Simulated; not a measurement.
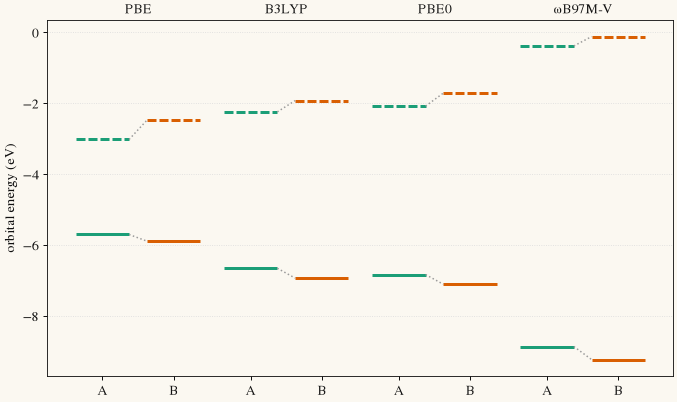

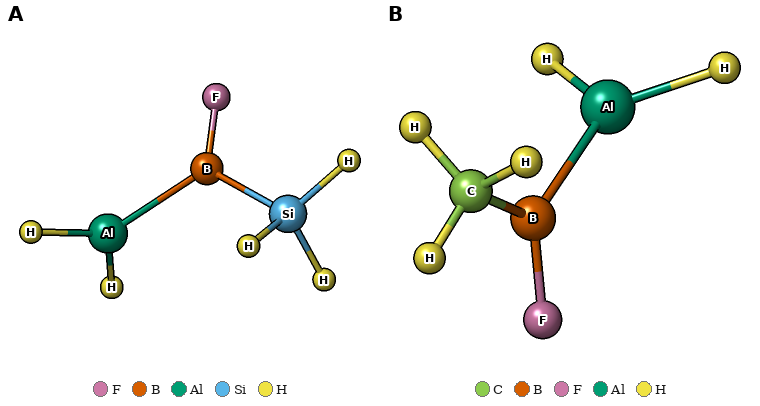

One change: A, AlBSiH₅F (SMILES F[B]([AlH2])[SiH3]), becomes B, CH₅AlBF (SMILES C[B](F)[AlH2]). SiH₃ on B is replaced by CH₃. HOMO (solid) and LUMO (dashed) computed in def2-TZVPP at PBE0-D4/def2-TZVP geometries, both minima by their frequencies, gas phase.

Q: What does the change do to HOMO and LUMO?

A: PBE: the HOMO falls by 0.19 eV, the LUMO rises by 0.54 eV, and the separation goes from 2.68 to 3.41 eV. B3LYP: the HOMO falls by 0.28 eV, the LUMO rises by 0.32 eV, and the separation goes from 4.41 to 5.01 eV. PBE0: the HOMO falls by 0.28 eV, the LUMO rises by 0.37 eV, and the separation goes from 4.75 to 5.40 eV. ωB97M-V: the HOMO falls by 0.37 eV, the LUMO rises by 0.27 eV, and the separation goes from 8.48 to 9.12 eV.

Q: Do the functionals agree on the effect?

A: They agree on the direction for both levels; the HOMO shift lies between −0.37 and −0.19 eV and the LUMO shift between 0.27 and 0.54 eV, while the separations themselves differ by up to 5.8 eV between functionals.
